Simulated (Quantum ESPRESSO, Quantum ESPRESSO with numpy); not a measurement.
# AlN (3C polytype, cell built by hand): Seebeck coefficient, 900 K against p-type doping, fitted and tested on a withheld row

The structure was built from a prototype and need not be the compound's stable phase.

System: AlN (3C polytype, cell built by hand), 1 Al and 1 N in the cell, space group F-43m. Cell as run: a = 3.097, b = 3.097, c = 3.097 Å, angles 60.0, 60.0, 60.0°, 2 atoms. From the study “AlN (3C polytype, cell built by hand): band edges, effective masses and transport”.

Method: DFT PBEsol, scalar-relativistic, plane waves, GBRV ultrasoft pseudopotentials (Quantum ESPRESSO 7.5). Settings shared by all rows: cutoff 45 Ry. Semilocal functionals usually give gaps that are too small, and light masses that are too light along with them. Without spin–orbit coupling the valence top is threefold; the coupling would split off one band and change the heavy-hole masses. The cell was built by hand with ideal stacking and relaxed free-standing, without a substrate.

Mean of the diagonal.

Computed values, one withheld:

```
p-type doping (cm⁻³)  Seebeck coefficient, 900 K (μV/K)
            1.000e17                             1057.0
            1.000e18                              858.6
            3.000e18                              763.9
            1.000e19                              660.2
            3.000e19                              565.6
            1.000e20                              462.1
            3.000e20                                  ?
            1.000e21                              267.4
```

Q: Fit the rows given and predict the Seebeck coefficient, 900 K at p-type doping = 3.000e20 cm⁻³.

**Law.** For a non-degenerate semiconductor the Seebeck coefficient moves by (k/e) ln 10 = 198 μV/K for each decade of carriers, a straight line in log10 n. Only rows with |S| over 200 μV/K (a picked bound, near the onset of degeneracy) and past any maximum of |S| are used. In symbols, S = c0 + c1 log10 n, with Seebeck coefficient, 900 K in μV/K.

**Fit.** Least squares on 7 rows: the means are 18.9934 for log10 n and 662.114 for the value; the sums about the means are Sxx = 10.5008 and Sxy = -2074.97. So c1 = Sxy/Sxx = -197.602 and c0 = 662.114 − c1 × 18.9934 = 4415.26.

```
p-type doping (cm⁻³)  log10 n  computed      fit  computed − fit
            1.000e17       17    1057.0  1056.03            0.97
            1.000e18       18     858.6   858.42            0.18
            3.000e18   18.477     763.9   764.17           -0.27
            1.000e19       19     660.2   660.82           -0.62
            3.000e19   19.477     565.6   566.57           -0.97
            1.000e20       20     462.1   463.22           -1.12
            1.000e21       21     267.4   265.62            1.78
```

The slope is -198 μV/K a decade, 100 % of the non-degenerate 198.

**Prediction.** At p-type doping = 3.000e20 cm⁻³, log10 n = 20.477, so the law predicts 368.96 μV/K. The computed value is 368.3 μV/K, 0.66 below the prediction (0.2 % of it). The row lies between fitted rows, so this is an interpolation. The miss is smaller than the rms residual of the fit, 0.99.

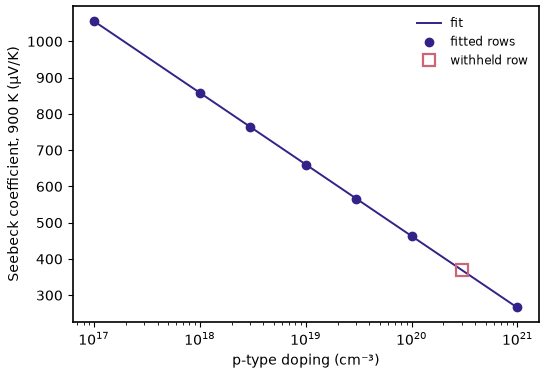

The rows, the fitted law and the withheld row.

Wall times in the study that this comes from, which may hold more runs than are used here (Quantum ESPRESSO's pw.x, PBEsol, AlN, 2 atoms, cutoff 45 Ry), all on 4 MPI ranks of Intel Xeon at 2.70GHz, shared host:

| run | k-mesh | dense mesh | runs | wall time |
| --- | --- | --- | --- | --- |
| SCF | 8×8×8 | – | 2 | 3 to 3.4 s each |
| cell relaxation | 8×8×8 | – | 1 | 7.4 s |
| states at fixed density | 18×18×18 | 18×18×18 | 1 | 5 s |
| bands at fixed density | – | – | 2 | 2.5 to 4.5 s each |

Each time is that of one step. Some steps read the files of earlier runs, which need not all be listed here.

[Launcher and loader lines and one remark on files are left out of these logs.]

[Logs are printed without paths, hosts, clocks, repeated set-up lines and the standing remarks that a program may print on its own settings, such as how far it seeks lower states.]

[Hosts, paths, dates, database ids (printed as entryN), source tags and the programs' standing remarks are cut or masked in the printed files.]
